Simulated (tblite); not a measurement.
## Geometry relaxation of GeNH2F

GeNH2F, multiplicity 3, computed with GFN2-xTB geometry optimisation, gas phase (tblite 0.8.0).

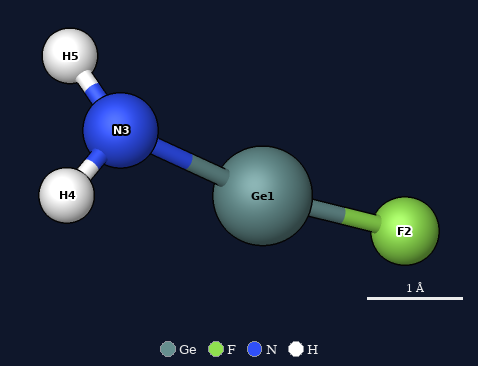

Fig. 1: The starting structure (ball-and-stick view, seen at a tilt; atoms are numbered from 1 in the order of the input). Sticks mark near contacts.

Input:
```
{"job": {"kind": "relax", "xc": "GFN2-xTB", "basis": "xTB"}, "charge": 0, "multiplicity": 3}
Ge    -0.047801     0.326198     1.597764
F     -0.857429     1.113228     2.961347
N      0.829828    -0.777711     0.309649
H      1.370375    -0.292335    -0.392114
H      0.312616    -1.615361    -0.036544
```

The first line tells a small driver script what to run in tblite; the rest is the geometry in Å.

Machine: 1 CPU thread, shared host.

Run as:
```bash
OMP_NUM_THREADS=1 python <driver script> task.json out
```

Output:
```
step      E/eV     max force
  0    -285.71642    2.651
  1    -285.86997    1.983
  2    -286.05914    0.980
  3    -286.14186    0.710
  4    -286.17384    0.777
  5    -286.19085    0.668
  6    -286.21135    0.410
  7    -286.22432    0.166
  8    -286.22747    0.136
  9    -286.22818    0.155
 10    -286.23143    0.232
 11    -286.23883    0.356
 12    -286.25927    0.507
 13    -286.26909    0.955
 14    -286.29192    0.547
 15    -286.31458    0.381
 16    -286.32255    0.347
 17    -286.35517    0.481
 18    -286.38486    0.867
 19    -286.41025    0.734
 20    -286.42772    0.633
 21    -286.42956    0.826
 22    -286.45095    0.417
 23    -286.45834    0.173
 24    -286.46227    0.093
 25    -286.46266    0.086
 26    -286.46322    0.049
 27    -286.46350    0.028
 28    -286.46361    0.028
 29    -286.46365    0.022
 30    -286.46370    0.017
 31    -286.46378    0.018
 32    -286.46389    0.023
 33    -286.46398    0.024
 34    -286.46402    0.023
 35    -286.46407    0.023
 36    -286.46417    0.025
 37    -286.46438    0.040
 38    -286.46471    0.058
 39    -286.46505    0.052
 40    -286.46522    0.017
 41    -286.46524    0.003
```

Trajectory as extended XYZ (Å, eV, eV/Å), 42 frames, from step=0 to step=41:
```
5
Properties=species:S:1:pos:R:3:forces:R:3 step=0 energy=-285.71642
Ge   -0.0478    0.3262    1.5978    0.0240  -0.7300  -1.3060
F    -0.8574    1.1132    2.9613   -0.9260   1.3110   2.1100
N     0.8298   -0.7777    0.3096    0.3640  -1.3530  -0.6270
H     1.3704   -0.2923   -0.3921   -0.1190  -0.3410  -0.2320
H     0.3126   -1.6154   -0.0365    0.6560   1.1130   0.0550
5
Properties=species:S:1:pos:R:3:forces:R:3 step=1 energy=-285.86997
Ge   -0.0475    0.3158    1.5791   -0.1920  -0.4620  -0.8590
F    -0.8707    1.1320    2.9915   -0.6360   0.9950   1.5930
N     0.8350   -0.7970    0.3007    0.8390  -0.3600  -0.1320
H     1.3687   -0.2972   -0.3954   -0.0970  -0.3420  -0.2560
H     0.3220   -1.5995   -0.0358    0.0860   0.1690  -0.3470
5
Properties=species:S:1:pos:R:3:forces:R:3 step=2 energy=-286.05914
Ge   -0.0540    0.2931    1.5375   -0.4550   0.0570  -0.0960
F    -0.9011    1.1784    3.0660   -0.1930   0.4350   0.7120
N     0.8677   -0.8216    0.2906    0.7240   0.0370   0.6590
H     1.3642   -0.3122   -0.4065    0.2380   0.0060  -0.6550
H     0.3308   -1.5837   -0.0475   -0.3140  -0.5340  -0.6200
5
Properties=species:S:1:pos:R:3:forces:R:3 step=3 energy=-286.14186
Ge   -0.0665    0.2806    1.5102   -0.5470   0.3360   0.3040
F    -0.9236    1.2152    3.1253    0.0190   0.1350   0.2420
N     0.8989   -0.8397    0.2970    0.5340  -0.0450   0.1980
H     1.3670   -0.3202   -0.4270    0.0810  -0.1350  -0.3150
H     0.3318   -1.5818   -0.0654   -0.0870  -0.2910  -0.4290
5
Properties=species:S:1:pos:R:3:forces:R:3 step=4 energy=-286.17384
Ge   -0.0839    0.2787    1.4983   -0.5050   0.4070   0.4280
F    -0.9378    1.2409    3.1673    0.1210  -0.0270  -0.0130
N     0.9267   -0.8549    0.2999    0.2010  -0.1830  -0.0710
H     1.3688   -0.3291   -0.4431    0.0360  -0.1570  -0.1320
H     0.3338   -1.5816   -0.0823    0.1470  -0.0390  -0.2120
5
Properties=species:S:1:pos:R:3:forces:R:3 step=5 energy=-286.19085
Ge   -0.1018    0.2850    1.4998   -0.4120   0.3570   0.3860
F    -0.9429    1.2537    3.1887    0.1540  -0.0890  -0.1100
N     0.9439   -0.8666    0.2998    0.0450  -0.1360  -0.1530
H     1.3704   -0.3365   -0.4537    0.0080  -0.1590  -0.0140
H     0.3380   -1.5816   -0.0944    0.2050   0.0270  -0.1080
5
Properties=species:S:1:pos:R:3:forces:R:3 step=6 energy=-286.21135
Ge   -0.1305    0.3017    1.5132   -0.2580   0.2260   0.2250
F    -0.9425    1.2621    3.2039    0.1570  -0.1140  -0.1420
N     0.9615   -0.8799    0.2973   -0.1000  -0.0590  -0.1240
H     1.3727   -0.3471   -0.4648    0.0080  -0.1000   0.0560
H     0.3464   -1.5827   -0.1095    0.1930   0.0460  -0.0150
5
Properties=species:S:1:pos:R:3:forces:R:3 step=7 energy=-286.22432
Ge   -0.1552    0.3211    1.5328   -0.1350   0.0930   0.0230
F    -0.9349    1.2595    3.2019    0.1180  -0.0760  -0.0660
N     0.9678   -0.8868    0.2943   -0.0980   0.0110  -0.0160
H     1.3750   -0.3548   -0.4697    0.0150  -0.0280   0.0590
H     0.3550   -1.5850   -0.1191    0.1000   0.0000   0.0010
5
Properties=species:S:1:pos:R:3:forces:R:3 step=8 energy=-286.22747
Ge   -0.1677    0.3324    1.5438   -0.0800   0.0220  -0.1080
F    -0.9276    1.2540    3.1952    0.0820  -0.0330   0.0190
N     0.9669   -0.8877    0.2934   -0.0520   0.0350   0.0470
H     1.3764   -0.3576   -0.4699    0.0140   0.0070   0.0490
H     0.3596   -1.5871   -0.1224    0.0360  -0.0310  -0.0070
5
Properties=species:S:1:pos:R:3:forces:R:3 step=9 energy=-286.22818
Ge   -0.1716    0.3352    1.5446   -0.0710   0.0090  -0.1370
F    -0.9246    1.2521    3.1936    0.0730  -0.0230   0.0400
N     0.9657   -0.8872    0.2940   -0.0390   0.0350   0.0500
H     1.3769   -0.3580   -0.4690    0.0110   0.0120   0.0520
H     0.3612   -1.5880   -0.1231    0.0260  -0.0320  -0.0050
5
Properties=species:S:1:pos:R:3:forces:R:3 step=10 energy=-286.23143
Ge   -0.1888    0.3458    1.5407   -0.0480  -0.0280  -0.2260
F    -0.9104    1.2443    3.1905    0.0490   0.0050   0.1060
N     0.9594   -0.8844    0.2979   -0.0020   0.0210   0.0410
H     1.3792   -0.3591   -0.4634    0.0030   0.0270   0.0640
H     0.3683   -1.5926   -0.1257   -0.0020  -0.0250   0.0150
5
Properties=species:S:1:pos:R:3:forces:R:3 step=11 energy=-286.23883
Ge   -0.2278    0.3661    1.5210   -0.0270  -0.0720  -0.3470
F    -0.8782    1.2286    3.1897    0.0270   0.0310   0.1870
N     0.9446   -0.8774    0.3083    0.0450  -0.0240  -0.0060
H     1.3843   -0.3606   -0.4483   -0.0080   0.0520   0.0930
H     0.3847   -1.6027   -0.1306   -0.0360   0.0130   0.0730
5
Properties=species:S:1:pos:R:3:forces:R:3 step=12 energy=-286.25927
Ge   -0.3441    0.4214    1.4442   -0.0020  -0.1530  -0.4830
F    -0.7802    1.1834    3.1956    0.0440   0.0090   0.2090
N     0.8988   -0.8558    0.3407    0.0720  -0.2490  -0.2970
H     1.3994   -0.3629   -0.3984   -0.0670   0.1010   0.2180
H     0.4337   -1.6321   -0.1420   -0.0470   0.2920   0.3530
5
Properties=species:S:1:pos:R:3:forces:R:3 step=13 energy=-286.26909
Ge   -0.4524    0.4686    1.3517    0.0350  -0.1870  -0.3260
F    -0.6788    1.1340    3.1992    0.0790  -0.0810  -0.0190
N     0.8455   -0.8309    0.3716    0.1300  -0.5250  -0.6800
H     1.4132   -0.3596   -0.3395   -0.1700   0.1110   0.3610
H     0.4801   -1.6581   -0.1429   -0.0730   0.6820   0.6650
5
Properties=species:S:1:pos:R:3:forces:R:3 step=14 energy=-286.29192
Ge   -0.4228    0.4496    1.3460   -0.0470  -0.1140  -0.2700
F    -0.6898    1.1351    3.1928    0.0870  -0.0870  -0.0210
N     0.8434   -0.8299    0.3646    0.1940  -0.2690  -0.2700
H     1.4086   -0.3520   -0.3357   -0.0740   0.1130   0.1790
H     0.4682   -1.6488   -0.1276   -0.1600   0.3570   0.3820
5
Properties=species:S:1:pos:R:3:forces:R:3 step=15 energy=-286.31458
Ge   -0.4492    0.4480    1.2572   -0.2070   0.0470   0.0630
F    -0.6263    1.0918    3.1756    0.1020  -0.1590  -0.2390
N     0.7959   -0.8061    0.3763    0.3800  -0.0300   0.0190
H     1.4102   -0.3306   -0.2770   -0.0030   0.0420   0.0220
H     0.4770   -1.6491   -0.0921   -0.2720   0.1000   0.1350
5
Properties=species:S:1:pos:R:3:forces:R:3 step=16 energy=-286.32255
Ge   -0.4710    0.4559    1.2356   -0.1800   0.0330   0.1030
F    -0.6013    1.0751    3.1673    0.0950  -0.1690  -0.2880
N     0.7884   -0.8012    0.3803    0.2910  -0.0270   0.1480
H     1.4118   -0.3262   -0.2598    0.0620   0.0710  -0.0680
H     0.4797   -1.6497   -0.0833   -0.2680   0.0910   0.1040
5
Properties=species:S:1:pos:R:3:forces:R:3 step=17 energy=-286.35517
Ge   -0.5601    0.4887    1.1478   -0.0480  -0.0370   0.2480
F    -0.4894    0.9919    3.1119    0.0420  -0.1790  -0.4450
N     0.7549   -0.7772    0.4029    0.0640   0.0760   0.4150
H     1.4210   -0.3004   -0.1851    0.1270   0.0010  -0.2160
H     0.4813   -1.6490   -0.0373   -0.1840   0.1380  -0.0020
5
Properties=species:S:1:pos:R:3:forces:R:3 step=18 energy=-286.38486
Ge   -0.6217    0.5101    1.0889    0.0770  -0.1100   0.2600
F    -0.3957    0.9066    3.0317   -0.0100  -0.1420  -0.4400
N     0.7379   -0.7544    0.4233   -0.2650   0.2460   0.7880
H     1.4273   -0.2710   -0.1220    0.2360  -0.0830  -0.4160
H     0.4598   -1.6373    0.0183   -0.0380   0.0890  -0.1920
5
Properties=species:S:1:pos:R:3:forces:R:3 step=19 energy=-286.41025
Ge   -0.6500    0.5197    1.0594    0.0640  -0.1070   0.1740
F    -0.3338    0.8405    2.9567   -0.0240  -0.0910  -0.3020
N     0.7217   -0.7306    0.4456   -0.2730   0.1630   0.6620
H     1.4324   -0.2492   -0.0820    0.0930  -0.2730  -0.3580
H     0.4373   -1.6264    0.0604    0.1400   0.3090  -0.1770
5
Properties=species:S:1:pos:R:3:forces:R:3 step=20 energy=-286.42772
Ge   -0.6440    0.5180    1.0804   -0.0450  -0.1100  -0.2410
F    -0.3228    0.8097    2.9002    0.0600  -0.0290   0.1240
N     0.7278   -0.7196    0.4637   -0.2250   0.0900   0.5850
H     1.4330   -0.2464   -0.0830   -0.0020  -0.3120  -0.3030
H     0.4136   -1.6077    0.0789    0.2110   0.3610  -0.1650
5
Properties=species:S:1:pos:R:3:forces:R:3 step=21 energy=-286.42956
Ge   -0.7111    0.5433    1.0208    0.0690  -0.1110   0.0320
F    -0.2296    0.7326    2.8349   -0.0710   0.0370   0.0050
N     0.6848   -0.6860    0.5098    0.3480  -0.0580  -0.3570
H     1.4420   -0.2386   -0.0338   -0.5730  -0.5530   0.2210
H     0.4215   -1.5973    0.1084    0.2270   0.6840   0.0980
5
Properties=species:S:1:pos:R:3:forces:R:3 step=22 energy=-286.45095
Ge   -0.6678    0.5253    1.0678   -0.0070  -0.1010  -0.1380
F    -0.3003    0.7936    2.8893    0.0230  -0.0190   0.0560
N     0.7146   -0.7090    0.4915    0.1940   0.0800  -0.0160
H     1.4335   -0.2614   -0.0823   -0.2760  -0.3030   0.0750
H     0.4276   -1.5945    0.0738    0.0670   0.3440   0.0230
5
Properties=species:S:1:pos:R:3:forces:R:3 step=23 energy=-286.45834
Ge   -0.6660    0.5196    1.0659   -0.0250  -0.0640  -0.1150
F    -0.3010    0.7914    2.8853    0.0210  -0.0160   0.0600
N     0.7207   -0.7069    0.4982    0.0890   0.1000   0.1110
H     1.4284   -0.2690   -0.0851   -0.0790  -0.1390  -0.0310
H     0.4254   -1.5810    0.0758   -0.0050   0.1190  -0.0250
5
Properties=species:S:1:pos:R:3:forces:R:3 step=24 energy=-286.46227
Ge   -0.6720    0.5159    1.0591   -0.0230  -0.0240  -0.0550
F    -0.2940    0.7832    2.8773    0.0040  -0.0070   0.0420
N     0.7247   -0.7011    0.5124    0.0380   0.0460   0.0710
H     1.4240   -0.2793   -0.0867    0.0600   0.0260  -0.0570
H     0.4248   -1.5647    0.0779   -0.0790  -0.0410  -0.0010
5
Properties=species:S:1:pos:R:3:forces:R:3 step=25 energy=-286.46266
Ge   -0.6741    0.5150    1.0557   -0.0200  -0.0130  -0.0320
F    -0.2907    0.7795    2.8741   -0.0040  -0.0040   0.0330
N     0.7256   -0.6994    0.5153    0.0290   0.0370   0.0510
H     1.4243   -0.2792   -0.0856    0.0620   0.0270  -0.0530
H     0.4225   -1.5619    0.0807   -0.0680  -0.0470   0.0000
5
Properties=species:S:1:pos:R:3:forces:R:3 step=26 energy=-286.46322
Ge   -0.6759    0.5128    1.0529   -0.0070   0.0000   0.0010
F    -0.2899    0.7775    2.8731   -0.0120  -0.0020   0.0150
N     0.7297   -0.6983    0.5187    0.0140   0.0140  -0.0040
H     1.4259   -0.2795   -0.0879    0.0380   0.0120  -0.0280
H     0.4178   -1.5585    0.0833   -0.0330  -0.0230   0.0160
5
Properties=species:S:1:pos:R:3:forces:R:3 step=27 energy=-286.46350
Ge   -0.6739    0.5101    1.0539   -0.0040   0.0090   0.0130
F    -0.2942    0.7801    2.8763   -0.0120  -0.0050   0.0040
N     0.7344   -0.6991    0.5188    0.0030   0.0050  -0.0280
H     1.4273   -0.2799   -0.0925    0.0160  -0.0080  -0.0120
H     0.4141   -1.5572    0.0836   -0.0030  -0.0010   0.0220
5
Properties=species:S:1:pos:R:3:forces:R:3 step=28 energy=-286.46361
Ge   -0.6718    0.5088    1.0567    0.0010   0.0080   0.0080
F    -0.2990    0.7836    2.8801   -0.0080  -0.0080   0.0030
N     0.7377   -0.7005    0.5174   -0.0070   0.0090  -0.0250
H     1.4283   -0.2807   -0.0967    0.0050  -0.0160  -0.0070
H     0.4125   -1.5572    0.0827    0.0090   0.0070   0.0220
5
Properties=species:S:1:pos:R:3:forces:R:3 step=29 energy=-286.46365
Ge   -0.6703    0.5083    1.0581   -0.0010   0.0090   0.0020
F    -0.3015    0.7852    2.8820   -0.0050  -0.0100   0.0040
N     0.7386   -0.7009    0.5162   -0.0060   0.0120  -0.0170
H     1.4286   -0.2812   -0.0985    0.0030  -0.0170  -0.0080
H     0.4122   -1.5575    0.0823    0.0090   0.0060   0.0190
5
Properties=species:S:1:pos:R:3:forces:R:3 step=30 energy=-286.46370
Ge   -0.6694    0.5083    1.0595    0.0000   0.0070  -0.0060
F    -0.3035    0.7863    2.8836   -0.0020  -0.0110   0.0060
N     0.7392   -0.7008    0.5149   -0.0080   0.0150  -0.0050
H     1.4292   -0.2821   -0.1004    0.0030  -0.0130  -0.0110
H     0.4122   -1.5577    0.0825    0.0070   0.0020   0.0150
5
Properties=species:S:1:pos:R:3:forces:R:3 step=31 energy=-286.46378
Ge   -0.6684    0.5087    1.0606    0.0000   0.0100  -0.0140
F    -0.3058    0.7863    2.8854    0.0000  -0.0120   0.0080
N     0.7394   -0.6995    0.5130   -0.0040   0.0140   0.0100
H     1.4303   -0.2837   -0.1031   -0.0010  -0.0070  -0.0130
H     0.4121   -1.5578    0.0842    0.0040  -0.0040   0.0090
5
Properties=species:S:1:pos:R:3:forces:R:3 step=32 energy=-286.46389
Ge   -0.6688    0.5100    1.0604    0.0050   0.0120  -0.0200
F    -0.3067    0.7840    2.8861    0.0010  -0.0130   0.0080
N     0.7390   -0.6966    0.5113    0.0000   0.0080   0.0220
H     1.4321   -0.2859   -0.1056   -0.0070   0.0030  -0.0140
H     0.4120   -1.5575    0.0879    0.0020  -0.0100   0.0040
5
Properties=species:S:1:pos:R:3:forces:R:3 step=33 energy=-286.46398
Ge   -0.6700    0.5116    1.0586    0.0080   0.0160  -0.0160
F    -0.3055    0.7800    2.8851   -0.0020  -0.0110   0.0050
N     0.7379   -0.6934    0.5108    0.0070  -0.0020   0.0210
H     1.4333   -0.2873   -0.1066   -0.0150   0.0080  -0.0120
H     0.4119   -1.5569    0.0922    0.0020  -0.0110   0.0020
5
Properties=species:S:1:pos:R:3:forces:R:3 step=34 energy=-286.46402
Ge   -0.6712    0.5129    1.0566    0.0110   0.0170  -0.0100
F    -0.3037    0.7768    2.8836   -0.0050  -0.0100   0.0020
N     0.7371   -0.6915    0.5113    0.0080  -0.0080   0.0140
H     1.4336   -0.2877   -0.1065   -0.0180   0.0100  -0.0100
H     0.4118   -1.5565    0.0950    0.0040  -0.0100   0.0030
5
Properties=species:S:1:pos:R:3:forces:R:3 step=35 energy=-286.46407
Ge   -0.6718    0.5142    1.0548    0.0120   0.0190  -0.0030
F    -0.3025    0.7741    2.8824   -0.0080  -0.0080  -0.0010
N     0.7366   -0.6902    0.5120    0.0100  -0.0130   0.0050
H     1.4334   -0.2878   -0.1066   -0.0190   0.0090  -0.0070
H     0.4118   -1.5563    0.0973    0.0050  -0.0070   0.0050
5
Properties=species:S:1:pos:R:3:forces:R:3 step=36 energy=-286.46417
Ge   -0.6716    0.5172    1.0521    0.0140   0.0190   0.0070
F    -0.3016    0.7692    2.8810   -0.0120  -0.0050  -0.0040
N     0.7365   -0.6882    0.5131    0.0100  -0.0190  -0.0090
H     1.4324   -0.2879   -0.1080   -0.0200   0.0080  -0.0030
H     0.4119   -1.5563    0.1018    0.0080  -0.0030   0.0090
5
Properties=species:S:1:pos:R:3:forces:R:3 step=37 energy=-286.46438
Ge   -0.6689    0.5236    1.0480    0.0140   0.0180   0.0210
F    -0.3030    0.7609    2.8804   -0.0160  -0.0020  -0.0100
N     0.7373   -0.6849    0.5142    0.0110  -0.0260  -0.0290
H     1.4299   -0.2887   -0.1134   -0.0210   0.0030   0.0040
H     0.4122   -1.5569    0.1108    0.0110   0.0060   0.0130
5
Properties=species:S:1:pos:R:3:forces:R:3 step=38 energy=-286.46471
Ge   -0.6616    0.5346    1.0437    0.0120   0.0130   0.0320
F    -0.3096    0.7492    2.8823   -0.0170   0.0020  -0.0150
N     0.7403   -0.6804    0.5144    0.0120  -0.0290  -0.0480
H     1.4253   -0.2908   -0.1256   -0.0220  -0.0050   0.0140
H     0.4131   -1.5587    0.1253    0.0150   0.0190   0.0170
5
Properties=species:S:1:pos:R:3:forces:R:3 step=39 energy=-286.46505
Ge   -0.6511    0.5456    1.0424    0.0070   0.0060   0.0280
F    -0.3206    0.7403    2.8869   -0.0120   0.0030  -0.0130
N     0.7449   -0.6772    0.5129    0.0100  -0.0210  -0.0470
H     1.4200   -0.2936   -0.1410   -0.0180  -0.0120   0.0180
H     0.4143   -1.5610    0.1388    0.0130   0.0230   0.0140
5
Properties=species:S:1:pos:R:3:forces:R:3 step=40 energy=-286.46522
Ge   -0.6436    0.5505    1.0447    0.0020   0.0000   0.0100
F    -0.3295    0.7386    2.8914   -0.0040   0.0020  -0.0040
N     0.7486   -0.6770    0.5106    0.0020  -0.0030  -0.0160
H     1.4170   -0.2957   -0.1507   -0.0040  -0.0060   0.0060
H     0.4152   -1.5624    0.1441    0.0040   0.0080   0.0040
5
Properties=species:S:1:pos:R:3:forces:R:3 step=41 energy=-286.46524
Ge   -0.6418    0.5508    1.0462   -0.0010   0.0000   0.0010
F    -0.3322    0.7395    2.8930    0.0000   0.0000   0.0000
N     0.7495   -0.6770    0.5094    0.0000  -0.0010  -0.0020
H     1.4168   -0.2967   -0.1531    0.0000  -0.0010   0.0010
H     0.4153   -1.5625    0.1446    0.0010   0.0020   0.0010
```

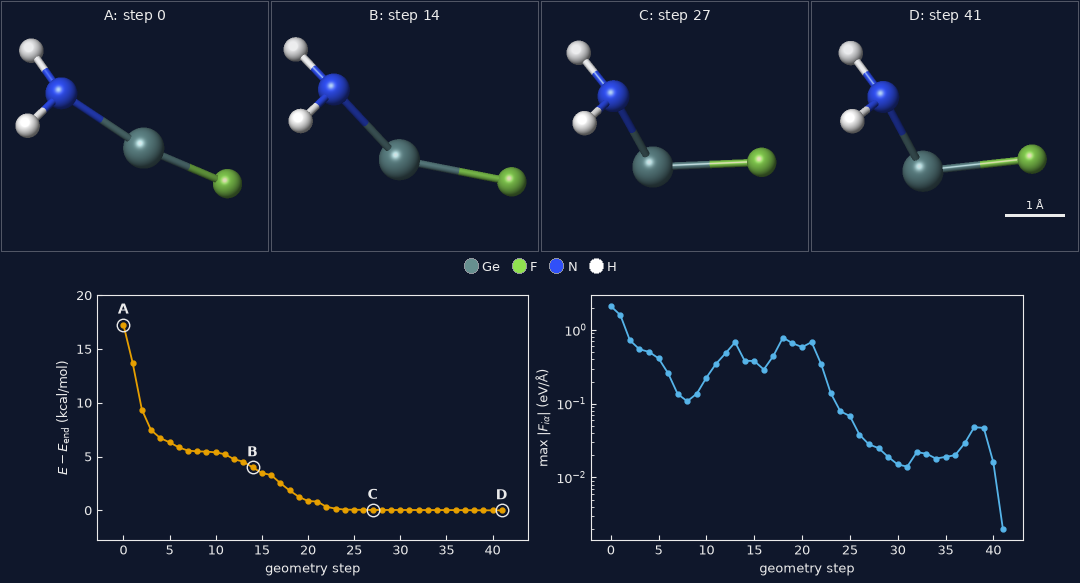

Fig. 2: Frames of the relaxation (ball-and-stick view, seen at a tilt) above the curves, on which the letters mark them (steps are counted from 0).

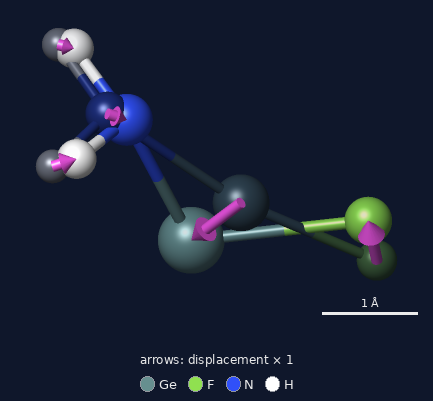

Fig. 3: Start (faint) and end (solid) with the displacements as pink arrows, at true length (ball-and-stick view, seen at a tilt). The two geometries are laid on each other by the best rigid fit. The largest move after the best rigid fit is that of Ge1, 0.83 Å. Largest moves by element: Ge 0.83 Å, F 0.67 Å, H 0.27 Å, N 0.24 Å. Distances before and after: Ge1–F2 1.770 → 1.882 Å, N3–H5 1.044 → 1.014 Å, Ge1–N3 1.910 → 1.932 Å, N3–H4 1.010 → 1.014 Å. Among the angles that change: F2–Ge1–N3 170.6° → 102.6°, H4–N3–H5 114.9° → 108.0°, Ge1–N3–H5 117.4° → 114.7°. Over 41 geometry steps the energy falls by 17.3 kcal/mol. The largest force component goes from 2.1 to 0.002 eV/Å. (Atoms are counted from 1 in the order of the input.)

Key numbers:

- outcome: converged
- total energy: −286.4652 eV
- peak memory: 0.18 GiB

Time and hardware: the GFN2-xTB geometry optimisation behind this (5 atoms in its input) took 0.27 s of wall time on one thread of Arm Neoverse V2. The machine was shared with other jobs, which can slow a run.
